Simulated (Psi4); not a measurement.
# Single-point calculation, with input and output: Si4H10 (part 1 of 2)

- system: Si4H10, multiplicity 3
- method: MP3/6-31G*, UHF (Psi4 1.11)

The geometry is that of the parent species in another charge or spin state. The geometry comes from this level: PBE0-D4/def2-TZVP.

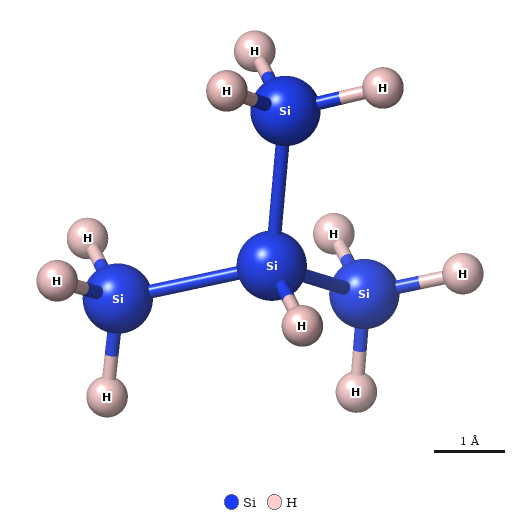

Figure 1. The input geometry (ball-and-stick view, seen at a tilt).

**Input (run.py)**
```python
import numpy as np
from ase.calculators.psi4 import Psi4
from ase.io import read

atoms = read('h10si4.xyz')
calc = Psi4(atoms=atoms, method='mp3', basis='6-31G*', memory='2200MB', num_threads=1, charge=0, multiplicity=3, label='calc', reference='uhf')
calc.psi4.set_options({'puream': True, 'e_convergence': 1e-09, 'd_convergence': 1e-08, 'scf_type': 'pk', 'num_frozen_docc': 20, 'maxiter': 100, 'mp_type': 'conv'})
atoms.calc = calc

print(f'energy: {atoms.get_potential_energy():.6f} eV')
```

**File h10si4.xyz**
```
14
H10Si4
Si    -1.586600     0.449770    -1.468220
Si    -0.437700    -0.033320     0.509060
Si     1.124000     1.651140     0.941090
Si     0.660040    -2.085920     0.297480
H     -2.588800    -0.607930    -1.768740
H     -2.287510     1.758070    -1.365710
H     -0.615640     0.517850    -2.593590
H     -1.409520    -0.107160     1.639330
H      2.091010     1.722300    -0.187470
H      1.875310     1.366450     2.193260
H      0.452630     2.971990     1.075490
H      1.404530    -2.417500     1.542160
H      1.628750    -2.008150    -0.829180
H     -0.310500    -3.177580     0.015050
```

Run on 1 thread of Intel Xeon @ 2.50GHz (Skylake/Cascade Lake), 32 GiB of memory available, shared host.

Launched with:
```bash
python run.py
```

**What the program printed**
```
=> Loading Basis Set <=

    Name: 6-31G*
    Role: ORBITAL
    Keyword: BASIS

         ---------------------------------------------------------
                                   SCF
                              UHF Reference
                        1 Threads,   2098 MiB Core
         ---------------------------------------------------------

  ==> Geometry <==

    Molecular point group: c1
    Full point group: C1

    Geometry (in Angstrom), charge = 0, multiplicity = 3:

       Center              X                  Y                   Z               Mass
    ------------   -----------------  -----------------  -----------------  -----------------
         SI          -1.533482440283     0.453822380837    -1.529993067554    27.976926534650
         SI          -0.384582440283    -0.029267619163     0.447286932446    27.976926534650
         SI           1.177117559717     1.655192380837     0.879316932446    27.976926534650
         SI           0.713157559717    -2.081867619163     0.235706932446    27.976926534650
         H           -2.535682440283    -0.603877619163    -1.830513067554     1.007825032230
         H           -2.234392440283     1.762122380837    -1.427483067554     1.007825032230
         H           -0.562522440283     0.521902380837    -2.655363067554     1.007825032230
         H           -1.356402440283    -0.103107619163     1.577556932446     1.007825032230
         H            2.144127559717     1.726352380837    -0.249243067554     1.007825032230
         H            1.928427559717     1.370502380837     2.131486932446     1.007825032230
         H            0.505747559717     2.976042380837     1.013716932446     1.007825032230
         H            1.457647559717    -2.413447619163     1.480386932446     1.007825032230
         H            1.681867559717    -2.004097619163    -0.890953067554     1.007825032230
         H           -0.257382440283    -3.173527619163    -0.046723067554     1.007825032230

  Running in c1 symmetry.

  Rotational constants: A =      0.06296  B =      0.06295  C =      0.03484 [cm^-1]
  Rotational constants: A =   1887.35063  B =   1887.27211  C =   1044.61722 [MHz]
  Nuclear repulsion =  328.836297667382325

  Charge       = 0
  Multiplicity = 3
  Electrons    = 66
  Nalpha       = 34
  Nbeta        = 32

  ==> Algorithm <==

  SCF Algorithm Type is PK.
  DIIS enabled.
  MOM disabled.
  Fractional occupation disabled.
  Guess Type is SAD.
  Energy threshold   = 1.00e-09
  Density threshold  = 1.00e-08
  Integral threshold = 1.00e-12

  ==> Primary Basis <==

  Basis Set: 6-31G*
    Blend: 6-31G*
    Number of shells: 52
    Number of basis functions: 92
    Number of Cartesian functions: 96
    Spherical Harmonics?: true
    Max angular momentum: 2

  ==> Integral Setup <==

  Using in-core PK algorithm.
   Calculation information:
      Number of atoms:                  14
      Number of AO shells:              52
      Number of primitives:            148
      Number of atomic orbitals:        96
      Number of basis functions:        92

      Integral cutoff                 1.00e-12
      Number of threads:                 1

  Performing in-core PK
  Using 18305562 doubles for integral storage.
  We computed 768521 shell quartets total.
  Whereas there are 950131 unique shell quartets.

  ==> DiskJK: Disk-Based J/K Matrices <==

    J tasked:                  Yes
    K tasked:                  Yes
    wK tasked:                  No
    Memory [MiB]:             1573
    Schwarz Cutoff:          1E-12

  Minimum eigenvalue in the overlap matrix is 4.5883137122E-03.
  Reciprocal condition number of the overlap matrix is 9.6757306947E-04.
    Using symmetric orthogonalization.

  ==> Pre-Iterations <==

  SCF Guess: Superposition of Atomic Densities via on-the-fly atomic UHF (no occupation information).

   -------------------------
    Irrep   Nso     Nmo
   -------------------------
     A         92      92
   -------------------------
    Total      92      92
   -------------------------

  ==> Iterations <==

                        Total Energy        Delta E     RMS |[F,P]|

   @UHF iter SAD: -1160.42870295506145   -1.16043e+03   0.00000e+00
   @UHF iter   1: -1161.11566732624601   -6.86964e-01   2.32014e-03 DIIS/ADIIS
   @UHF iter   2: -1161.19088178280253   -7.52145e-02   9.18459e-04 DIIS/ADIIS
   @UHF iter   3: -1161.20589566305534   -1.50139e-02   4.08396e-04 DIIS/ADIIS
   @UHF iter   4: -1161.21058177764598   -4.68611e-03   2.10354e-04 DIIS/ADIIS
   @UHF iter   5: -1161.21321623603376   -2.63446e-03   1.53991e-04 DIIS/ADIIS
   @UHF iter   6: -1161.21539898806327   -2.18275e-03   1.15930e-04 DIIS/ADIIS
   @UHF iter   7: -1161.21716804591460   -1.76906e-03   7.15909e-05 DIIS
   @UHF iter   8: -1161.21783250989984   -6.64464e-04   3.34324e-05 DIIS
   @UHF iter   9: -1161.21795872899111   -1.26219e-04   2.02320e-05 DIIS
   @UHF iter  10: -1161.21799231114892   -3.35822e-05   1.65585e-05 DIIS
   @UHF iter  11: -1161.21802498195552   -3.26708e-05   1.39526e-05 DIIS
   @UHF iter  12: -1161.21806335941460   -3.83775e-05   1.07258e-05 DIIS
   @UHF iter  13: -1161.21809338861203   -3.00292e-05   7.68209e-06 DIIS
   @UHF iter  14: -1161.21810832123924   -1.49326e-05   5.85716e-06 DIIS
   @UHF iter  15: -1161.21811461198445   -6.29075e-06   4.41309e-06 DIIS
   @UHF iter  16: -1161.21811900097487   -4.38899e-06   3.58278e-06 DIIS
   @UHF iter  17: -1161.21812173968124   -2.73871e-06   3.14303e-06 DIIS
   @UHF iter  18: -1161.21812323706877   -1.49739e-06   3.00495e-06 DIIS
   @UHF iter  19: -1161.21812456658836   -1.32952e-06   2.98183e-06 DIIS
   @UHF iter  20: -1161.21812508620360   -5.19615e-07   2.98911e-06 DIIS
   @UHF iter  21: -1161.21812399780310    1.08840e-06   2.95725e-06 DIIS
   @UHF iter  22: -1161.21811933275535    4.66505e-06   2.79171e-06 DIIS
   @UHF iter  23: -1161.21811099063552    8.34212e-06   2.34283e-06 DIIS
   @UHF iter  24: -1161.21810454617480    6.44446e-06   1.85187e-06 DIIS
   @UHF iter  25: -1161.21810193231067    2.61386e-06   1.23933e-06 DIIS
   @UHF iter  26: -1161.21810059194308    1.34037e-06   8.29898e-07 DIIS
   @UHF iter  27: -1161.21810046268547    1.29258e-07   3.49869e-07 DIIS
   @UHF iter  28: -1161.21810045881625    3.86922e-09   2.83627e-07 DIIS
   @UHF iter  29: -1161.21810045947041   -6.54154e-10   1.82169e-07 DIIS
   @UHF iter  30: -1161.21810046239807   -2.92766e-09   9.00849e-08 DIIS
   @UHF iter  31: -1161.21810046335781   -9.59744e-10   5.22007e-08 DIIS
   @UHF iter  32: -1161.21810046396172   -6.03904e-10   2.83187e-08 DIIS
   @UHF iter  33: -1161.21810046415521   -1.93495e-10   2.10683e-08 DIIS
   @UHF iter  34: -1161.21810046420569   -5.04770e-11   9.56256e-09 DIIS
  Energy and wave function converged.

  ==> Post-Iterations <==

   @Spin Contamination Metric:   1.598934399E-02
   @S^2 Expected:                2.000000000E+00
   @S^2 Observed:                2.015989344E+00
   @S   Expected:                1.000000000E+00
   @S   Observed:                1.000000000E+00

    Orbital Energies [Eh]
    ---------------------

    Alpha Occupied:

       1A    -68.792561     2A    -68.774609     3A    -68.764456
       4A    -68.764411     5A     -6.160775     6A     -6.143125
       7A     -6.128785     8A     -6.128745     9A     -4.272323
      10A     -4.262040    11A     -4.261648    12A     -4.255213
      13A     -4.244628    14A     -4.244544    15A     -4.234752
      16A     -4.234718    17A     -4.233812    18A     -4.233768
      19A     -4.233369    20A     -4.233323    21A     -0.833213
      22A     -0.748683    23A     -0.721494    24A     -0.653389
      25A     -0.532693    26A     -0.516083    27A     -0.513839
      28A     -0.497056    29A     -0.488449    30A     -0.485170
      31A     -0.477699    32A     -0.445472    33A     -0.399061
      34A     -0.121565

    Alpha Virtual:

      35A      0.091617    36A      0.108056    37A      0.113327
      38A      0.125166    39A      0.130172    40A      0.167419
      41A      0.193081    42A      0.217404    43A      0.239943
      44A      0.251073    45A      0.256785    46A      0.256987
      47A      0.297912    48A      0.313277    49A      0.323807
      50A      0.358097    51A      0.376825    52A      0.381087
      53A      0.398733    54A      0.402688    55A      0.407264
      56A      0.413419    57A      0.439381    58A      0.452697
      59A      0.463459    60A      0.588890    61A      0.607826
      62A      0.633438    63A      0.660699    64A      0.663164
      65A      0.759708    66A      0.764605    67A      0.788317
      68A      0.826912    69A      0.843016    70A      0.844436
      71A      0.871194    72A      0.871570    73A      0.886843
      74A      0.900792    75A      0.901282    76A      0.908609
      77A      0.916387    78A      0.979016    79A      0.985927
      80A      0.989361    81A      1.116077    82A      1.137862
      83A      1.303629    84A      1.376534    85A      1.399136
      86A      1.412186    87A      1.428688    88A      1.432509
      89A      1.457637    90A      1.462591    91A      1.472932
      92A      1.473661

    Beta Occupied:

       1A    -68.787454     2A    -68.770510     3A    -68.764122
       4A    -68.764067     5A     -6.152917     6A     -6.137369
       7A     -6.128276     8A     -6.128220     9A     -4.259218
      10A     -4.258018    11A     -4.251803    12A     -4.242750
      13A     -4.240275    14A     -4.236611    15A     -4.233651
      16A     -4.233600    17A     -4.233450    18A     -4.233397
      19A     -4.232673    20A     -4.232607    21A     -0.763795
      22A     -0.713866    23A     -0.706274    24A     -0.618868
      25A     -0.503691    26A     -0.498469    27A     -0.490173
      28A     -0.483826    29A     -0.482566    30A     -0.474405
      31A     -0.429230    32A     -0.380596

    Beta Virtual:

      33A     -0.092983    34A      0.122013    35A      0.122164
      36A      0.132743    37A      0.135366    38A      0.142684
      39A      0.153880    40A      0.198767    41A      0.204104
      42A      0.233611    43A      0.258547    44A      0.263507
      45A      0.266032    46A      0.271269    47A      0.308869
      48A      0.330986    49A      0.334024    50A      0.378948
      51A      0.383014    52A      0.391191    53A      0.406335
      54A      0.407208    55A      0.417427    56A      0.428451
      57A      0.471483    58A      0.481661    59A      0.489710
      60A      0.616564    61A      0.617043    62A      0.653576
      63A      0.690499    64A      0.691417    65A      0.783962
      66A      0.797827    67A      0.801483    68A      0.854148
      69A      0.855590    70A      0.872267    71A      0.878555
      72A      0.882109    73A      0.895306    74A      0.904305
      75A      0.905283    76A      0.919013    77A      0.925410
      78A      1.002943    79A      1.003216    80A      1.007294
      81A      1.140874    82A      1.146301    83A      1.314967
      84A      1.402091    85A      1.406285    86A      1.426520
      87A      1.437133    88A      1.437378    89A      1.466885
      90A      1.475322    91A      1.478073    92A      1.481483

    Final Occupation by Irrep:
              A
    DOCC [    32 ]
    SOCC [     2 ]
    NA   [    34 ]
    NB   [    32 ]

  @UHF Final Energy: -1161.21810046420569
```

The Psi4 run behind this (14 atoms in its input) needed 26 s on one thread of Intel Xeon Platinum 8175M (Skylake/Cascade Lake). The machine was shared with other jobs.
